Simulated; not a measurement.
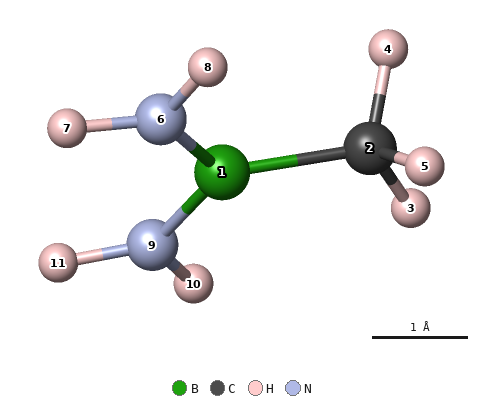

Figure 1. The starting structure (ball-and-stick view, seen at a tilt; atoms are numbered from 1 in the order of the input). Bond lengths as drawn: B–C 1.59 Å, B–N 1.42 Å, C–H 1.10 Å and H–N 1.01 Å.

# CH7BN2: molecular dynamics (part 1 of 4)

CH7BN2, computed with RKS B3LYP-D4/6-31G*.

It belongs to a series of runs on one base structure; here: dynamics from the start. Figures and captions count atoms from 1; the log counts them from 0 in places.

Input
```yaml
crystal:
  periodic: [false, false, false]
  atoms:
    - { symbol: B, position_ang: [-0.006075, 0.003111, -0.045044] }
    - { symbol: C, position_ang: [-0.008937, 0.038345, 1.546347] }
    - { symbol: H, position_ang: [-1.019167, 0.063097, 1.972022] }
    - { symbol: H, position_ang: [0.492747, -0.847945, 1.958439] }
    - { symbol: H, position_ang: [0.529876, 0.912121, 1.935032] }
    - { symbol: "N", position_ang: [1.213996, 0.207773, -0.748195] }
    - { symbol: H, position_ang: [1.304166, 0.179353, -1.753539] }
    - { symbol: H, position_ang: [2.086002, 0.386108, -0.274858] }
    - { symbol: "N", position_ang: [-1.213908, -0.24687, -0.751802] }
    - { symbol: H, position_ang: [-2.091744, -0.394696, -0.279194] }
    - { symbol: H, position_ang: [-1.286955, -0.300398, -1.757708] }
basis:
  gaussian: { orbitals: "6-31G*" }
hamiltonian:
  xc: b3lyp
  dispersion: d4
md:
  timestep: 0.5
  n_steps: 300
  ensemble: nvt_langevin
  temperature: 50.0
  initial_velocities: maxwell_boltzmann
  seed: 387354
  friction: 0.001
```

Run as:
```bash
dft run input.yaml --threads 1 --pin off --max-ram 2048MiB --backend cpu --events-out ev --progress --plain --runs-dir out
```

Output
```
Engine: dft, x86_64-unknown-linux-gnu
Functional definition: B3LYP
  parameter a0 = 0.2
  parameter ax = 0.72
  parameter ac = 0.81
  exchange = (1 - a0 - ax)*slater_x + ax*b88_x + a0*exact_x
  correlation = (1 - ac)*vwn_rpa_c + ac*lyp_c
889 factors; integrals over basis functions are off by at most 4.1e-4 eV
mean field evaluation 1: about -4798.1589 eV, gradient 7.6e1 eV
mean field evaluation 2: about -4791.1001 eV, gradient 9.3e1 eV
mean field evaluation 4: about -4810.0018 eV, gradient 3.3e0 eV
mean field evaluation 8: about -4810.0188 eV, gradient 9.1e-2 eV
mean field -4810.01886449 eV, -176.7649329221 hartree, gradient 7.9e-5 eV, S^2 0.000000; 0 other end points of the search recorded, 0 dependent functions left out
the calculation of the forces begins
reference -4810.01904857 eV, -176.7649396869 hartree; 16, 16 occupied and 58, 58 virtual orbitals, 889 factors
md step     0: t =     0.00 fs  T =    45.5 K  F+E_penalty+E_count = -4810.27612810 eV  E_kin = 0.064630 eV  (23 SCF iters)
these checks for a lower state are left out or cut short: starts, cluster_reference, orbital_swaps, neighbouring_geometries, increment
889 factors; integrals over basis functions are off by at most 4.1e-4 eV
mean field evaluation 16: about -4810.0169 eV, gradient 4.2e-2 eV
mean field -4810.01687953 eV, -176.7648599762 hartree, gradient 3.0e-5 eV, S^2 0.000000; 0 other end points of the search recorded, 0 dependent functions left out
the calculation of the forces begins
reference -4810.01706381 eV, -176.7648667483 hartree; 16, 16 occupied and 58, 58 virtual orbitals, 889 factors
md step     1: t =     0.50 fs  T =    44.5 K  F+E_penalty+E_count = -4810.27411541 eV  E_kin = 0.063203 eV  (25 SCF iters)
[... from here on the SCF iterations and repeated set-up lines of each step are left out, up to the last step ...]
md step     2: t =     1.00 fs  T =    40.3 K  F+E_penalty+E_count = -4810.26872918 eV  E_kin = 0.057362 eV  (22 SCF iters)
md step     3: t =     1.50 fs  T =    36.2 K  F+E_penalty+E_count = -4810.26200585 eV  E_kin = 0.051419 eV  (22 SCF iters)
md step     4: t =     2.00 fs  T =    32.7 K  F+E_penalty+E_count = -4810.25627139 eV  E_kin = 0.046461 eV  (21 SCF iters)
md step     5: t =     2.50 fs  T =    31.2 K  F+E_penalty+E_count = -4810.25326103 eV  E_kin = 0.044412 eV  (21 SCF iters)
md step     6: t =     3.00 fs  T =    31.1 K  F+E_penalty+E_count = -4810.25317439 eV  E_kin = 0.044231 eV  (21 SCF iters)
md step     7: t =     3.50 fs  T =    32.0 K  F+E_penalty+E_count = -4810.25448707 eV  E_kin = 0.045444 eV  (22 SCF iters)
md step     8: t =     4.00 fs  T =    32.5 K  F+E_penalty+E_count = -4810.25499856 eV  E_kin = 0.046201 eV  (22 SCF iters)
md step     9: t =     4.50 fs  T =    31.4 K  F+E_penalty+E_count = -4810.25305619 eV  E_kin = 0.044593 eV  (24 SCF iters)
md step    10: t =     5.00 fs  T =    28.4 K  F+E_penalty+E_count = -4810.24836776 eV  E_kin = 0.040314 eV  (22 SCF iters)
md step    11: t =     5.50 fs  T =    23.5 K  F+E_penalty+E_count = -4810.24207686 eV  E_kin = 0.033384 eV  (22 SCF iters)
md step    12: t =     6.00 fs  T =    19.0 K  F+E_penalty+E_count = -4810.23611033 eV  E_kin = 0.027008 eV  (22 SCF iters)
md step    13: t =     6.50 fs  T =    16.6 K  F+E_penalty+E_count = -4810.23228026 eV  E_kin = 0.023578 eV  (21 SCF iters)
md step    14: t =     7.00 fs  T =    16.1 K  F+E_penalty+E_count = -4810.23171568 eV  E_kin = 0.022911 eV  (21 SCF iters)
md step    15: t =     7.50 fs  T =    18.4 K  F+E_penalty+E_count = -4810.23441557 eV  E_kin = 0.026143 eV  (22 SCF iters)
md step    16: t =     8.00 fs  T =    21.7 K  F+E_penalty+E_count = -4810.23914219 eV  E_kin = 0.030916 eV  (22 SCF iters)
md step    17: t =     8.50 fs  T =    25.3 K  F+E_penalty+E_count = -4810.24401466 eV  E_kin = 0.035956 eV  (23 SCF iters)
md step    18: t =     9.00 fs  T =    28.0 K  F+E_penalty+E_count = -4810.24704487 eV  E_kin = 0.039823 eV  (22 SCF iters)
md step    19: t =     9.50 fs  T =    28.4 K  F+E_penalty+E_count = -4810.24702611 eV  E_kin = 0.040397 eV  (22 SCF iters)
md step    20: t =    10.00 fs  T =    26.3 K  F+E_penalty+E_count = -4810.24424130 eV  E_kin = 0.037327 eV  (25 SCF iters)
md step    21: t =    10.50 fs  T =    23.5 K  F+E_penalty+E_count = -4810.24039340 eV  E_kin = 0.033383 eV  (22 SCF iters)
md step    22: t =    11.00 fs  T =    21.7 K  F+E_penalty+E_count = -4810.23765457 eV  E_kin = 0.030802 eV  (22 SCF iters)
md step    23: t =    11.50 fs  T =    21.2 K  F+E_penalty+E_count = -4810.23762530 eV  E_kin = 0.030081 eV  (23 SCF iters)
md step    24: t =    12.00 fs  T =    23.5 K  F+E_penalty+E_count = -4810.24053876 eV  E_kin = 0.033372 eV  (22 SCF iters)
md step    25: t =    12.50 fs  T =    26.2 K  F+E_penalty+E_count = -4810.24467542 eV  E_kin = 0.037190 eV  (21 SCF iters)
md step    26: t =    13.00 fs  T =    28.0 K  F+E_penalty+E_count = -4810.24767324 eV  E_kin = 0.039792 eV  (21 SCF iters)
md step    27: t =    13.50 fs  T =    28.2 K  F+E_penalty+E_count = -4810.24789232 eV  E_kin = 0.040074 eV  (25 SCF iters)
md step    28: t =    14.00 fs  T =    26.4 K  F+E_penalty+E_count = -4810.24502018 eV  E_kin = 0.037571 eV  (22 SCF iters)
md step    29: t =    14.50 fs  T =    23.4 K  F+E_penalty+E_count = -4810.24003100 eV  E_kin = 0.033299 eV  (22 SCF iters)
md step    30: t =    15.00 fs  T =    19.7 K  F+E_penalty+E_count = -4810.23491453 eV  E_kin = 0.028024 eV  (21 SCF iters)
md step    31: t =    15.50 fs  T =    17.3 K  F+E_penalty+E_count = -4810.23172744 eV  E_kin = 0.024640 eV  (21 SCF iters)
md step    32: t =    16.00 fs  T =    17.5 K  F+E_penalty+E_count = -4810.23169812 eV  E_kin = 0.024943 eV  (22 SCF iters)
md step    33: t =    16.50 fs  T =    19.7 K  F+E_penalty+E_count = -4810.23480569 eV  E_kin = 0.028005 eV  (22 SCF iters)
md step    34: t =    17.00 fs  T =    22.4 K  F+E_penalty+E_count = -4810.23993445 eV  E_kin = 0.031869 eV  (22 SCF iters)
md step    35: t =    17.50 fs  T =    25.9 K  F+E_penalty+E_count = -4810.24537491 eV  E_kin = 0.036886 eV  (23 SCF iters)
md step    36: t =    18.00 fs  T =    28.9 K  F+E_penalty+E_count = -4810.24935382 eV  E_kin = 0.041122 eV  (22 SCF iters)
md step    37: t =    18.50 fs  T =    29.4 K  F+E_penalty+E_count = -4810.25065924 eV  E_kin = 0.041805 eV  (22 SCF iters)
md step    38: t =    19.00 fs  T =    27.9 K  F+E_penalty+E_count = -4810.24937455 eV  E_kin = 0.039601 eV  (22 SCF iters)
md step    39: t =    19.50 fs  T =    26.3 K  F+E_penalty+E_count = -4810.24712054 eV  E_kin = 0.037414 eV  (22 SCF iters)
md step    40: t =    20.00 fs  T =    25.4 K  F+E_penalty+E_count = -4810.24605425 eV  E_kin = 0.036078 eV  (21 SCF iters)
md step    41: t =    20.50 fs  T =    26.4 K  F+E_penalty+E_count = -4810.24782618 eV  E_kin = 0.037545 eV  (21 SCF iters)
md step    42: t =    21.00 fs  T =    29.6 K  F+E_penalty+E_count = -4810.25255782 eV  E_kin = 0.042130 eV  (21 SCF iters)
md step    43: t =    21.50 fs  T =    34.7 K  F+E_penalty+E_count = -4810.25842739 eV  E_kin = 0.049406 eV  (24 SCF iters)
md step    44: t =    22.00 fs  T =    36.9 K  F+E_penalty+E_count = -4810.26281435 eV  E_kin = 0.052473 eV  (22 SCF iters)
md step    45: t =    22.50 fs  T =    37.3 K  F+E_penalty+E_count = -4810.26382274 eV  E_kin = 0.053088 eV  (25 SCF iters)
md step    46: t =    23.00 fs  T =    35.3 K  F+E_penalty+E_count = -4810.26097115 eV  E_kin = 0.050157 eV  (25 SCF iters)
md step    47: t =    23.50 fs  T =    31.4 K  F+E_penalty+E_count = -4810.25524821 eV  E_kin = 0.044626 eV  (22 SCF iters)
md step    48: t =    24.00 fs  T =    27.9 K  F+E_penalty+E_count = -4810.24860739 eV  E_kin = 0.039628 eV  (22 SCF iters)
md step    49: t =    24.50 fs  T =    24.5 K  F+E_penalty+E_count = -4810.24314373 eV  E_kin = 0.034779 eV  (22 SCF iters)
md step    50: t =    25.00 fs  T =    22.3 K  F+E_penalty+E_count = -4810.24045429 eV  E_kin = 0.031752 eV  (22 SCF iters)
md step    51: t =    25.50 fs  T =    22.8 K  F+E_penalty+E_count = -4810.24068770 eV  E_kin = 0.032359 eV  (22 SCF iters)
md step    52: t =    26.00 fs  T =    24.3 K  F+E_penalty+E_count = -4810.24291928 eV  E_kin = 0.034600 eV  (21 SCF iters)
md step    53: t =    26.50 fs  T =    25.8 K  F+E_penalty+E_count = -4810.24538500 eV  E_kin = 0.036651 eV  (22 SCF iters)
md step    54: t =    27.00 fs  T =    26.3 K  F+E_penalty+E_count = -4810.24615882 eV  E_kin = 0.037345 eV  (22 SCF iters)
md step    55: t =    27.50 fs  T =    24.9 K  F+E_penalty+E_count = -4810.24411047 eV  E_kin = 0.035334 eV  (22 SCF iters)
md step    56: t =    28.00 fs  T =    22.0 K  F+E_penalty+E_count = -4810.23950121 eV  E_kin = 0.031215 eV  (22 SCF iters)
md step    57: t =    28.50 fs  T =    18.4 K  F+E_penalty+E_count = -4810.23404277 eV  E_kin = 0.026146 eV  (23 SCF iters)
md step    58: t =    29.00 fs  T =    15.5 K  F+E_penalty+E_count = -4810.23031954 eV  E_kin = 0.022102 eV  (22 SCF iters)
md step    59: t =    29.50 fs  T =    16.1 K  F+E_penalty+E_count = -4810.23041620 eV  E_kin = 0.022859 eV  (22 SCF iters)
md step    60: t =    30.00 fs  T =    19.0 K  F+E_penalty+E_count = -4810.23462971 eV  E_kin = 0.027027 eV  (22 SCF iters)
md step    61: t =    30.50 fs  T =    24.2 K  F+E_penalty+E_count = -4810.24133532 eV  E_kin = 0.034414 eV  (22 SCF iters)
md step    62: t =    31.00 fs  T =    28.7 K  F+E_penalty+E_count = -4810.24778744 eV  E_kin = 0.040791 eV  (22 SCF iters)
md step    63: t =    31.50 fs  T =    30.8 K  F+E_penalty+E_count = -4810.25162159 eV  E_kin = 0.043756 eV  (22 SCF iters)
md step    64: t =    32.00 fs  T =    30.5 K  F+E_penalty+E_count = -4810.25203744 eV  E_kin = 0.043407 eV  (22 SCF iters)
md step    65: t =    32.50 fs  T =    28.1 K  F+E_penalty+E_count = -4810.24975058 eV  E_kin = 0.039977 eV  (24 SCF iters)
md step    66: t =    33.00 fs  T =    25.8 K  F+E_penalty+E_count = -4810.24649640 eV  E_kin = 0.036702 eV  (22 SCF iters)
md step    67: t =    33.50 fs  T =    24.3 K  F+E_penalty+E_count = -4810.24411212 eV  E_kin = 0.034532 eV  (22 SCF iters)
md step    68: t =    34.00 fs  T =    23.6 K  F+E_penalty+E_count = -4810.24389635 eV  E_kin = 0.033617 eV  (21 SCF iters)
md step    69: t =    34.50 fs  T =    25.1 K  F+E_penalty+E_count = -4810.24627547 eV  E_kin = 0.035659 eV  (21 SCF iters)
md step    70: t =    35.00 fs  T =    27.7 K  F+E_penalty+E_count = -4810.25044047 eV  E_kin = 0.039424 eV  (21 SCF iters)
md step    71: t =    35.50 fs  T =    30.6 K  F+E_penalty+E_count = -4810.25460929 eV  E_kin = 0.043535 eV  (22 SCF iters)
md step    72: t =    36.00 fs  T =    32.9 K  F+E_penalty+E_count = -4810.25688342 eV  E_kin = 0.046797 eV  (22 SCF iters)
md step    73: t =    36.50 fs  T =    32.4 K  F+E_penalty+E_count = -4810.25598814 eV  E_kin = 0.046040 eV  (25 SCF iters)
md step    74: t =    37.00 fs  T =    29.0 K  F+E_penalty+E_count = -4810.25190211 eV  E_kin = 0.041289 eV  (22 SCF iters)
md step    75: t =    37.50 fs  T =    25.0 K  F+E_penalty+E_count = -4810.24623143 eV  E_kin = 0.035506 eV  (22 SCF iters)
md step    76: t =    38.00 fs  T =    21.6 K  F+E_penalty+E_count = -4810.24151445 eV  E_kin = 0.030650 eV  (22 SCF iters)
md step    77: t =    38.50 fs  T =    20.5 K  F+E_penalty+E_count = -4810.24004912 eV  E_kin = 0.029192 eV  (21 SCF iters)
md step    78: t =    39.00 fs  T =    22.3 K  F+E_penalty+E_count = -4810.24263923 eV  E_kin = 0.031776 eV  (21 SCF iters)
md step    79: t =    39.50 fs  T =    25.4 K  F+E_penalty+E_count = -4810.24782877 eV  E_kin = 0.036058 eV  (22 SCF iters)
md step    80: t =    40.00 fs  T =    28.9 K  F+E_penalty+E_count = -4810.25314327 eV  E_kin = 0.041160 eV  (22 SCF iters)
md step    81: t =    40.50 fs  T =    31.1 K  F+E_penalty+E_count = -4810.25635677 eV  E_kin = 0.044208 eV  (25 SCF iters)
md step    82: t =    41.00 fs  T =    30.3 K  F+E_penalty+E_count = -4810.25638767 eV  E_kin = 0.043048 eV  (25 SCF iters)
md step    83: t =    41.50 fs  T =    28.8 K  F+E_penalty+E_count = -4810.25388518 eV  E_kin = 0.040896 eV  (23 SCF iters)
md step    84: t =    42.00 fs  T =    26.6 K  F+E_penalty+E_count = -4810.25058202 eV  E_kin = 0.037774 eV  (22 SCF iters)
md step    85: t =    42.50 fs  T =    25.2 K  F+E_penalty+E_count = -4810.24835232 eV  E_kin = 0.035854 eV  (21 SCF iters)
md step    86: t =    43.00 fs  T =    25.5 K  F+E_penalty+E_count = -4810.24844177 eV  E_kin = 0.036261 eV  (21 SCF iters)
md step    87: t =    43.50 fs  T =    27.6 K  F+E_penalty+E_count = -4810.25107868 eV  E_kin = 0.039257 eV  (24 SCF iters)
md step    88: t =    44.00 fs  T =    30.9 K  F+E_penalty+E_count = -4810.25521973 eV  E_kin = 0.043995 eV  (22 SCF iters)
md step    89: t =    44.50 fs  T =    33.1 K  F+E_penalty+E_count = -4810.25921978 eV  E_kin = 0.047042 eV  (22 SCF iters)
md step    90: t =    45.00 fs  T =    35.0 K  F+E_penalty+E_count = -4810.26137809 eV  E_kin = 0.049733 eV  (22 SCF iters)
md step    91: t =    45.50 fs  T =    34.9 K  F+E_penalty+E_count = -4810.26055381 eV  E_kin = 0.049591 eV  (22 SCF iters)
md step    92: t =    46.00 fs  T =    31.5 K  F+E_penalty+E_count = -4810.25668973 eV  E_kin = 0.044748 eV  (22 SCF iters)
md step    93: t =    46.50 fs  T =    28.5 K  F+E_penalty+E_count = -4810.25108706 eV  E_kin = 0.040485 eV  (22 SCF iters)
md step    94: t =    47.00 fs  T =    24.0 K  F+E_penalty+E_count = -4810.24592715 eV  E_kin = 0.034160 eV  (22 SCF iters)
md step    95: t =    47.50 fs  T =    21.9 K  F+E_penalty+E_count = -4810.24305636 eV  E_kin = 0.031102 eV  (22 SCF iters)
md step    96: t =    48.00 fs  T =    22.0 K  F+E_penalty+E_count = -4810.24318909 eV  E_kin = 0.031324 eV  (22 SCF iters)
md step    97: t =    48.50 fs  T =    24.3 K  F+E_penalty+E_count = -4810.24563300 eV  E_kin = 0.034596 eV  (22 SCF iters)
md step    98: t =    49.00 fs  T =    25.6 K  F+E_penalty+E_count = -4810.24835409 eV  E_kin = 0.036379 eV  (22 SCF iters)
md step    99: t =    49.50 fs  T =    26.6 K  F+E_penalty+E_count = -4810.24940639 eV  E_kin = 0.037787 eV  (22 SCF iters)
md step   100: t =    50.00 fs  T =    25.4 K  F+E_penalty+E_count = -4810.24786802 eV  E_kin = 0.036071 eV  (22 SCF iters)
md step   101: t =    50.50 fs  T =    22.7 K  F+E_penalty+E_count = -4810.24417800 eV  E_kin = 0.032271 eV  (22 SCF iters)
md step   102: t =    51.00 fs  T =    19.7 K  F+E_penalty+E_count = -4810.23987547 eV  E_kin = 0.028063 eV  (22 SCF iters)
md step   103: t =    51.50 fs  T =    18.2 K  F+E_penalty+E_count = -4810.23690024 eV  E_kin = 0.025918 eV  (21 SCF iters)
md step   104: t =    52.00 fs  T =    17.9 K  F+E_penalty+E_count = -4810.23650015 eV  E_kin = 0.025418 eV  (22 SCF iters)
md step   105: t =    52.50 fs  T =    19.6 K  F+E_penalty+E_count = -4810.23885193 eV  E_kin = 0.027798 eV  (21 SCF iters)
md step   106: t =    53.00 fs  T =    22.0 K  F+E_penalty+E_count = -4810.24313152 eV  E_kin = 0.031257 eV  (21 SCF iters)
md step   107: t =    53.50 fs  T =    25.1 K  F+E_penalty+E_count = -4810.24776063 eV  E_kin = 0.035710 eV  (22 SCF iters)
md step   108: t =    54.00 fs  T =    26.8 K  F+E_penalty+E_count = -4810.25088993 eV  E_kin = 0.038149 eV  (22 SCF iters)
md step   109: t =    54.50 fs  T =    27.2 K  F+E_penalty+E_count = -4810.25119568 eV  E_kin = 0.038619 eV  (25 SCF iters)
md step   110: t =    55.00 fs  T =    24.9 K  F+E_penalty+E_count = -4810.24858121 eV  E_kin = 0.035428 eV  (22 SCF iters)
md step   111: t =    55.50 fs  T =    22.4 K  F+E_penalty+E_count = -4810.24432319 eV  E_kin = 0.031873 eV  (22 SCF iters)
md step   112: t =    56.00 fs  T =    19.5 K  F+E_penalty+E_count = -4810.24048627 eV  E_kin = 0.027749 eV  (22 SCF iters)
md step   113: t =    56.50 fs  T =    18.9 K  F+E_penalty+E_count = -4810.23917386 eV  E_kin = 0.026877 eV  (21 SCF iters)
md step   114: t =    57.00 fs  T =    19.8 K  F+E_penalty+E_count = -4810.24110423 eV  E_kin = 0.028178 eV  (21 SCF iters)
md step   115: t =    57.50 fs  T =    23.1 K  F+E_penalty+E_count = -4810.24518877 eV  E_kin = 0.032797 eV  (21 SCF iters)
md step   116: t =    58.00 fs  T =    25.6 K  F+E_penalty+E_count = -4810.24920519 eV  E_kin = 0.036350 eV  (22 SCF iters)
md step   117: t =    58.50 fs  T =    27.4 K  F+E_penalty+E_count = -4810.25104957 eV  E_kin = 0.038926 eV  (22 SCF iters)
md step   118: t =    59.00 fs  T =    26.5 K  F+E_penalty+E_count = -4810.24976031 eV  E_kin = 0.037680 eV  (22 SCF iters)
md step   119: t =    59.50 fs  T =    24.4 K  F+E_penalty+E_count = -4810.24590093 eV  E_kin = 0.034688 eV  (22 SCF iters)
md step   120: t =    60.00 fs  T =    21.3 K  F+E_penalty+E_count = -4810.24114381 eV  E_kin = 0.030281 eV  (21 SCF iters)
md step   121: t =    60.50 fs  T =    18.6 K  F+E_penalty+E_count = -4810.23765245 eV  E_kin = 0.026478 eV  (22 SCF iters)
md step   122: t =    61.00 fs  T =    18.5 K  F+E_penalty+E_count = -4810.23705629 eV  E_kin = 0.026264 eV  (22 SCF iters)
md step   123: t =    61.50 fs  T =    20.2 K  F+E_penalty+E_count = -4810.23961968 eV  E_kin = 0.028741 eV  (22 SCF iters)
md step   124: t =    62.00 fs  T =    23.6 K  F+E_penalty+E_count = -4810.24460129 eV  E_kin = 0.033509 eV  (21 SCF iters)
md step   125: t =    62.50 fs  T =    27.9 K  F+E_penalty+E_count = -4810.25046035 eV  E_kin = 0.039732 eV  (22 SCF iters)
md step   126: t =    63.00 fs  T =    31.4 K  F+E_penalty+E_count = -4810.25506734 eV  E_kin = 0.044606 eV  (22 SCF iters)
md step   127: t =    63.50 fs  T =    32.5 K  F+E_penalty+E_count = -4810.25690478 eV  E_kin = 0.046167 eV  (22 SCF iters)
md step   128: t =    64.00 fs  T =    32.3 K  F+E_penalty+E_count = -4810.25566498 eV  E_kin = 0.045968 eV  (22 SCF iters)
md step   129: t =    64.50 fs  T =    29.4 K  F+E_penalty+E_count = -4810.25248389 eV  E_kin = 0.041746 eV  (23 SCF iters)
md step   130: t =    65.00 fs  T =    27.7 K  F+E_penalty+E_count = -4810.24934721 eV  E_kin = 0.039341 eV  (22 SCF iters)
md step   131: t =    65.50 fs  T =    26.7 K  F+E_penalty+E_count = -4810.24803282 eV  E_kin = 0.037904 eV  (22 SCF iters)
md step   132: t =    66.00 fs  T =    28.2 K  F+E_penalty+E_count = -4810.24966429 eV  E_kin = 0.040026 eV  (24 SCF iters)
md step   133: t =    66.50 fs  T =    31.1 K  F+E_penalty+E_count = -4810.25361625 eV  E_kin = 0.044217 eV  (22 SCF iters)
md step   134: t =    67.00 fs  T =    33.8 K  F+E_penalty+E_count = -4810.25768851 eV  E_kin = 0.048065 eV  (22 SCF iters)
md step   135: t =    67.50 fs  T =    34.9 K  F+E_penalty+E_count = -4810.25962679 eV  E_kin = 0.049563 eV  (22 SCF iters)
md step   136: t =    68.00 fs  T =    34.8 K  F+E_penalty+E_count = -4810.25838238 eV  E_kin = 0.049411 eV  (25 SCF iters)
md step   137: t =    68.50 fs  T =    31.5 K  F+E_penalty+E_count = -4810.25442615 eV  E_kin = 0.044787 eV  (22 SCF iters)
md step   138: t =    69.00 fs  T =    28.6 K  F+E_penalty+E_count = -4810.24927107 eV  E_kin = 0.040620 eV  (22 SCF iters)
md step   139: t =    69.50 fs  T =    25.2 K  F+E_penalty+E_count = -4810.24480535 eV  E_kin = 0.035806 eV  (22 SCF iters)
md step   140: t =    70.00 fs  T =    24.1 K  F+E_penalty+E_count = -4810.24256064 eV  E_kin = 0.034315 eV  (22 SCF iters)
md step   141: t =    70.50 fs  T =    23.4 K  F+E_penalty+E_count = -4810.24283406 eV  E_kin = 0.033340 eV  (22 SCF iters)
md step   142: t =    71.00 fs  T =    24.9 K  F+E_penalty+E_count = -4810.24486948 eV  E_kin = 0.035370 eV  (21 SCF iters)
md step   143: t =    71.50 fs  T =    26.3 K  F+E_penalty+E_count = -4810.24742129 eV  E_kin = 0.037381 eV  (22 SCF iters)
md step   144: t =    72.00 fs  T =    27.7 K  F+E_penalty+E_count = -4810.24923679 eV  E_kin = 0.039316 eV  (22 SCF iters)
md step   145: t =    72.50 fs  T =    27.5 K  F+E_penalty+E_count = -4810.24934151 eV  E_kin = 0.039113 eV  (22 SCF iters)
md step   146: t =    73.00 fs  T =    26.3 K  F+E_penalty+E_count = -4810.24753563 eV  E_kin = 0.037364 eV  (22 SCF iters)
md step   147: t =    73.50 fs  T =    24.0 K  F+E_penalty+E_count = -4810.24461204 eV  E_kin = 0.034186 eV  (22 SCF iters)
md step   148: t =    74.00 fs  T =    22.5 K  F+E_penalty+E_count = -4810.24222655 eV  E_kin = 0.031995 eV  (23 SCF iters)
```

The B3LYP-D4/6-31G* dynamics run behind this (11 atoms in its input) took 11 min of wall time on one thread of AMD EPYC 7R43 (Zen 3), with a peak memory of 0.16 GiB. The host was shared, and the program was a development build.
